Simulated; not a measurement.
BaB2 (3 atoms in the cell), run with an electronic-structure code.

```
crystal:
  lattice:
    - [3.255686736035, 0.0, 0.0]
    - [-1.627843368017, 2.81950742017, 0.0]
    - [0.0, 0.0, 4.9788888758]
  atoms:
    - { symbol: Ba, position: [0.0, 0.0, 0.0] }
    - { symbol: B, position: [0.3333333333333, 0.6666666666667, 0.5] }
    - { symbol: B, position: [0.6666666666667, 0.3333333333333, 0.5] }
basis:
  ecutwfc: 420
  ecutrho_ratio: 4
kpoints:
  mp_grid: { grid: [12, 12, 8] }
hamiltonian:
  xc: pbe
scf:
  occupations: { method: fermi_dirac, width: 1.0 }
  max_iter: 75
output:
  forces: true
  stress: true
```

Run as:
```bash
dft run input.yaml --threads 2 --pin off --max-ram 2662MiB --backend cpu --events-out ev --progress --plain --runs-dir out
```

Question: What does the convergence history look like?

Answer: It converged, after 6 iterations. The residual falls at every step. The input holds a fault (a smearing of electronvolts). The SCF closed all the same, which doesn't make the results meaningful for the real system.

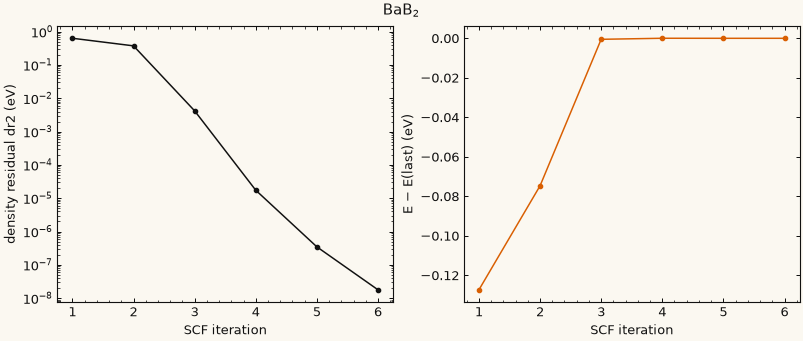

SCF iterations of a calculation: density residual dr2, Harris–Foulkes energy less its last value. The starting density is a sum of atomic densities corrected by a trained network.

The run behind this (3 atoms in its input) took 23 s on 2 threads (processor not recorded). The program was a development build.
